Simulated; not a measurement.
```sh
dft run in.yaml --threads 2 --pin off --events-out ev --progress --plain --max-ram 4352MiB
```

```yaml
crystal:
  periodic: [false, false, false]
  atoms:
    - {symbol: Cl, position_ang: [-1.709852, 0.502025, -0.416873]}
    - {symbol: C, position_ang: [-0.166817, 0.048978, -0.040670]}
    - {symbol: C, position_ang: [1.139906, -0.114181, -0.403705]}
    - {symbol: C, position_ang: [0.736764, -0.436822, 0.861238]}
basis:
  gaussian: {orbitals: def2-TZVPP}
magnetization: {spin_polarized: true, initial_magnetization: 1}
hamiltonian: {xc: r2scan, dispersion: d4}
```

What structure does this define?

The molecule is C3Cl. As SMILES it reads `ClC1=C=[C]1`. Among its groups: C–Cl bond. This geometry has C2v symmetry. It is an open-shell species. All atoms lie on one plane.

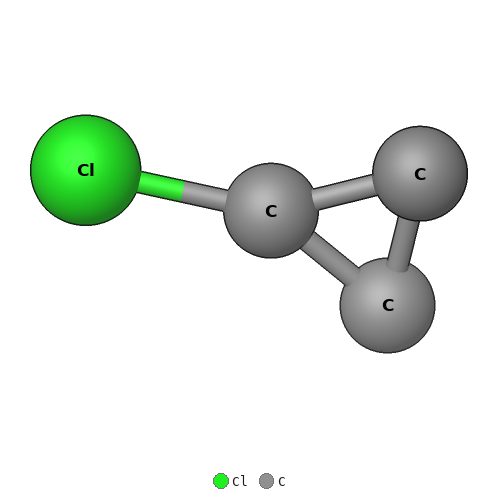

Cost: the r2SCAN-D4/def2-TZVPP run behind this (4 atoms in its input) needed 6 s of wall time on 2 threads of Intel Xeon Platinum 8175M. The host was shared, and the program was a development build.
